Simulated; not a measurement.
# Calculations on BN₂H₄Cl

### Relaxation

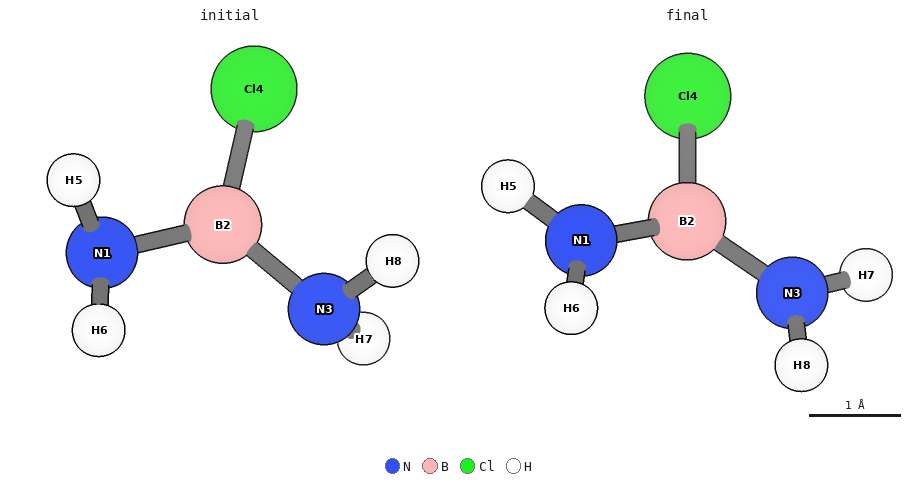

The structure of BN2H4Cl before (left) and after (right) a relaxation, at one scale.

Style: ball-and-stick. Shown at a tilt.

The run was meant to prepare an end point of a later path (torsion) calculation, from a guessed geometry; whether the relaxed structure still is that end point isn't judged here.

All numbers below come from an electronic-structure code, RKS PBE-D4/def2-SVP.

Input
```yaml
crystal:
  periodic: [false, false, false]
  atoms:
    - { symbol: "N", position_ang: [-0.5903, 1.2866, 0.0213] }
    - { symbol: B, position_ang: [-0.3069, -0.1389, -0.2177] }
    - { symbol: "N", position_ang: [0.6883, -0.8323, 0.6529] }
    - { symbol: Cl, position_ang: [-1.0815, -1.0632, -1.5617] }
    - { symbol: H, position_ang: [-0.3534, 1.8377, -0.8726] }
    - { symbol: H, position_ang: [-0.0321, 1.6987, 0.7826] }
    - { symbol: H, position_ang: [0.2678, -1.6487, 1.1102] }
    - { symbol: H, position_ang: [1.5002, -1.1971, 0.0292] }
basis:
  gaussian: { orbitals: def2-SVP }
hamiltonian:
  xc: pbe
  dispersion: d4
relax:
  f_tol: 0.015
  max_steps: 40
output:
  orbitals: {}
```

Launched with:
```bash
dft run input.yaml --threads 1 --pin off --max-ram 2048MiB --backend cpu --events-out ev --progress --plain --runs-dir out
```

Describe what moved and what it gained.

Over 10 geometry steps the energy falls by 1.089 eV. The largest force component goes from 2.3 to 0.004 eV/Å. The largest move after the best rigid fit is that of H8, 1.29 Å. By element the largest moves are H 1.29 Å, N 0.40 Å, Cl 0.33 Å, B 0.09 Å. Among the contacts that change: B2–N3 1.493 → 1.416 Å, N3–H8 1.087 → 1.018 Å, N1–H5 1.077 → 1.017 Å, N1–B2 1.473 → 1.416 Å. Bond angles that change, for instance: B2–N3–H8 108.6° → 124.0°, B2–N1–H5 108.6° → 121.6°, B2–N3–H7 110.9° → 121.6°. The run took 26 s on 1 thread of Intel(R) Xeon(R) Processor @ 2.70GHz (shared host), peak memory 0.13 GiB.

### Relaxation

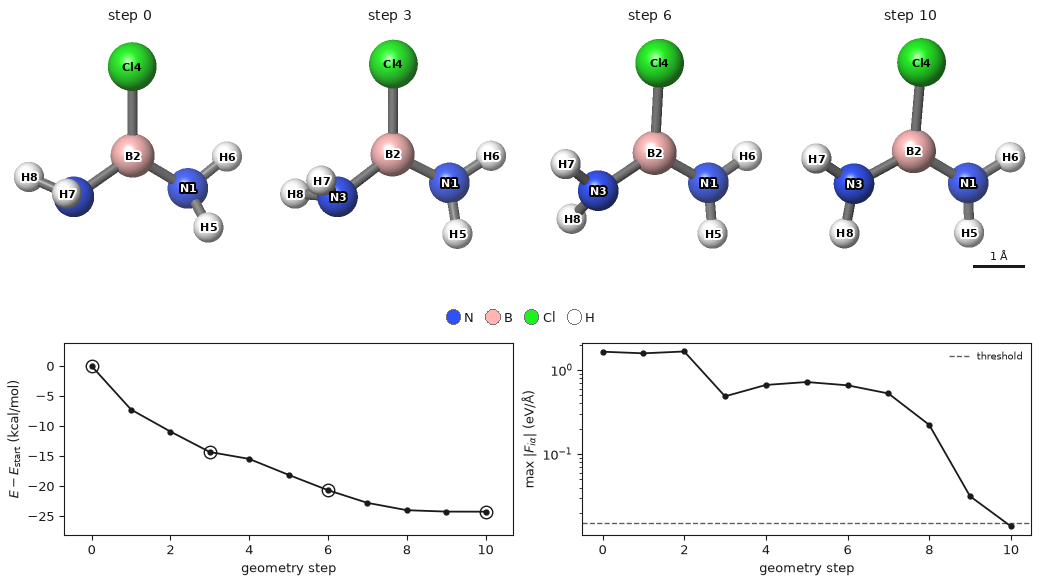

Frames of a relaxation of BN$_{2}$H$_{4}$Cl, marked on the history of the run. A ball-and-stick model, seen at a tilt.

The run was meant to prepare an end point of a later path (torsion) calculation, from a guessed geometry; whether the relaxed structure still is that end point isn't judged here.

Method: RKS PBE-D4/def2-SVP. Set-up: no spin polarisation; force threshold 0.015 eV/Å; at most 40 steps.

### What happens along the run?

H8 moves most after the best rigid fit: 1.39 Å. Largest moves by element: H 1.39 Å, N 0.28 Å, Cl 0.24 Å, B 0.15 Å. Some distances before and after: B2–N3 1.493 → 1.416 Å, N3–H8 1.087 → 1.018 Å, N1–H5 1.077 → 1.018 Å, N1–B2 1.473 → 1.416 Å. Bond angles that change, for instance: B2–N1–H5 108.6° → 124.0°, B2–N3–H7 110.9° → 121.7°, B2–N1–H6 113.8° → 121.7°. The energy falls by 24.2 kcal/mol in 10 geometry steps. The largest force component goes from 1.7 to 0.014 eV/Å. The run took 24 s on 1 thread of Intel(R) Xeon(R) Processor @ 2.70GHz, with other jobs on the host, peak memory 0.13 GiB. From step 0 to 3: H5 moves most (0.49 Å), energy −14.3 kcal/mol. From step 3 to 6: H8 moves most (0.58 Å), energy −6.35 kcal/mol. From step 6 to 10: H8 moves most (0.52 Å), energy −3.58 kcal/mol.

```json
{"step": "0", "E − E(0), kcal/mol": "0.00", "largest force component, eV/Å": "1.6518"}
{"step": "1", "E − E(0), kcal/mol": "-7.24", "largest force component, eV/Å": "1.5805"}
{"step": "2", "E − E(0), kcal/mol": "-10.90", "largest force component, eV/Å": "1.6618"}
{"step": "3", "E − E(0), kcal/mol": "-14.31", "largest force component, eV/Å": "0.4863"}
{"step": "4", "E − E(0), kcal/mol": "-15.45", "largest force component, eV/Å": "0.6643"}
{"step": "5", "E − E(0), kcal/mol": "-18.11", "largest force component, eV/Å": "0.7197"}
{"step": "6", "E − E(0), kcal/mol": "-20.66", "largest force component, eV/Å": "0.6577"}
{"step": "7", "E − E(0), kcal/mol": "-22.77", "largest force component, eV/Å": "0.5263"}
{"step": "8", "E − E(0), kcal/mol": "-23.99", "largest force component, eV/Å": "0.2228"}
{"step": "9", "E − E(0), kcal/mol": "-24.22", "largest force component, eV/Å": "0.0315"}
{"step": "10", "E − E(0), kcal/mol": "-24.24", "largest force component, eV/Å": "0.0138"}
```

### Path

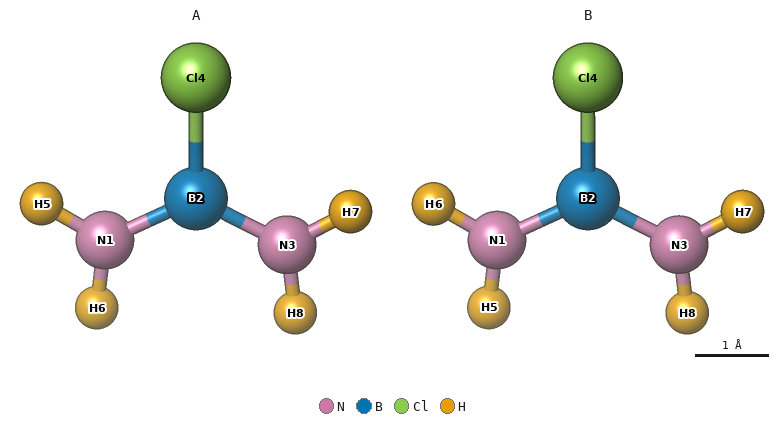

The two relaxed end points of a path for BN2H4Cl. A ball-and-stick model, seen from a free direction.

Theory: RKS PBE-D4/def2-SVP.

The input:
```yaml
crystal:
  periodic: [false, false, false]
  atoms:
    - { symbol: "N", position_ang: [-0.210196, 1.243985, -0.185096] }
    - { symbol: B, position_ang: [-0.247442, -0.170272, -0.247385] }
    - { symbol: "N", position_ang: [0.58745, -1.03469, 0.501644] }
    - { symbol: Cl, position_ang: [-1.448527, -0.926967, -1.363252] }
    - { symbol: H, position_ang: [-0.834734, 1.819326, -0.745032] }
    - { symbol: H, position_ang: [0.42687, 1.77098, 0.409372] }
    - { symbol: H, position_ang: [0.521037, -2.046151, 0.417027] }
    - { symbol: H, position_ang: [1.297642, -0.713412, 1.156923] }
basis:
  gaussian: { orbitals: def2-SVP }
hamiltonian:
  xc: pbe
  dispersion: d4
neb:
  order_check: false
  images: 5
  f_tol: 0.05
  max_iterations: 60
  initial_path: idpp
  final_atoms:
    - { symbol: "N", position_ang: [-0.21014463, 1.24356221, -0.18460852] }
    - { symbol: B, position_ang: [-0.24781017, -0.17047441, -0.24800098] }
    - { symbol: "N", position_ang: [0.5860715, -1.03445741, 0.50241447] }
    - { symbol: Cl, position_ang: [-1.44711921, -0.9272548, -1.36745676] }
    - { symbol: H, position_ang: [0.42385145, 1.76926425, 0.41412443] }
    - { symbol: H, position_ang: [-0.8305564, 1.82071008, -0.74747315] }
    - { symbol: H, position_ang: [0.52005871, -2.04621721, 0.41968304] }
    - { symbol: H, position_ang: [1.29774875, -0.71233371, 1.15551847] }
```

Command:
```bash
dft run input.yaml --threads 1 --pin off --max-ram 2048MiB --backend cpu --events-out ev --progress --plain --runs-dir out
```

What barrier does the band find between them, and by what path?

The barrier is about 10.0 kcal/mol in both directions, with image 3 at the top; the ends have the same energy. The motion is a rotation about the N1–B2 bond by about 180°. No bond forms or breaks between the ends. Among the angles between lasting bonds that change up to the highest image: B2–N1–H6 124.0° → 110.7°, B2–N1–H5 121.6° → 110.7°. The band converged in 7 iterations. The largest component of the band force went from 1.2 to 0.047 eV/Å. The climbing image converged on the top of the path. Its vibrational analysis gives one imaginary mode (319i cm⁻¹), as a transition state must have.

Energies of the converged images:

```json
{"image": "0", "path (Å)": "0.00", "E (kcal/mol)": "0.0"}
{"image": "1", "path (Å)": "0.61", "E (kcal/mol)": "2.5"}
{"image": "2", "path (Å)": "1.22", "E (kcal/mol)": "7.7"}
{"image": "3", "path (Å)": "1.83", "E (kcal/mol)": "10.0"}
{"image": "4", "path (Å)": "2.44", "E (kcal/mol)": "7.8"}
{"image": "5", "path (Å)": "3.05", "E (kcal/mol)": "2.5"}
{"image": "6", "path (Å)": "3.66", "E (kcal/mol)": "0.0"}
```

The geometry at the top of the path:

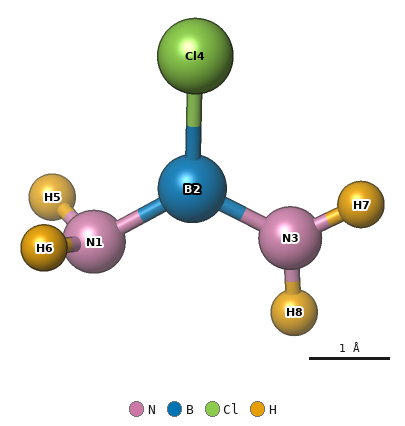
